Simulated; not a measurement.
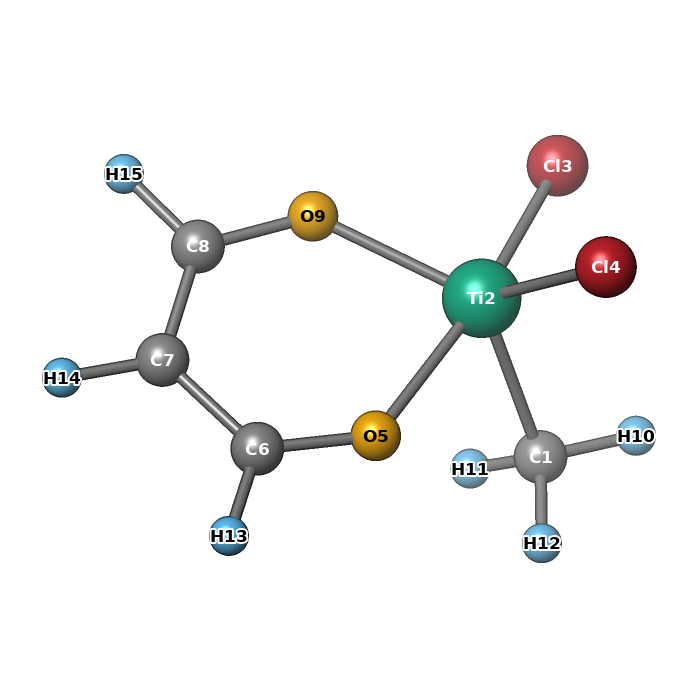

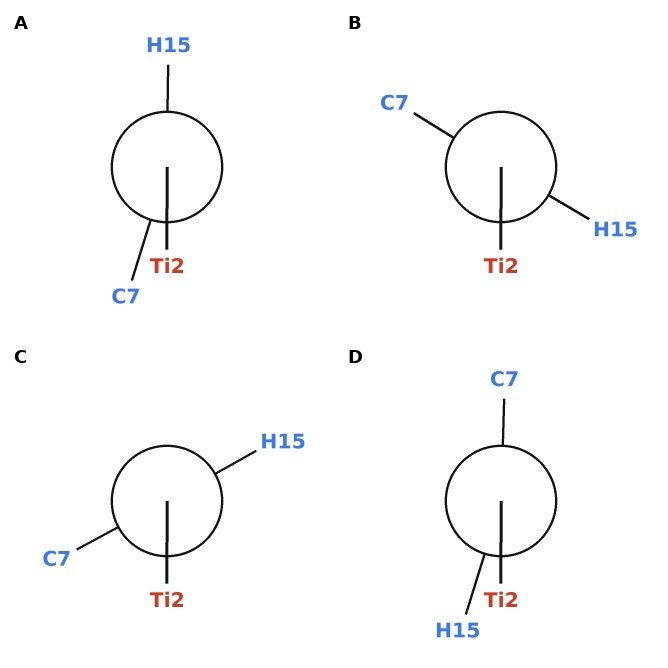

Atoms fade into the background with distance from the viewer. Bonds that would overlap in a projection are set slightly apart. Charge 0, singlet. Computed geometry: PBE-D4/def2-SVP optimisation. No frequency run is at hand to confirm it as a minimum.

> Which Newman projection shows the view along O9–C8, with O9 in front?

A. The torsion angle Ti2–O9–C8–C7 is 2°, synperiplanar (eclipsed).

Run time: the calculation behind this (15 atoms in its input) took 1.8 min on one NVIDIA H100 GPU, with 5 threads of AMD EPYC 7R13. The host and GPU were shared with other jobs. The program was a development build.
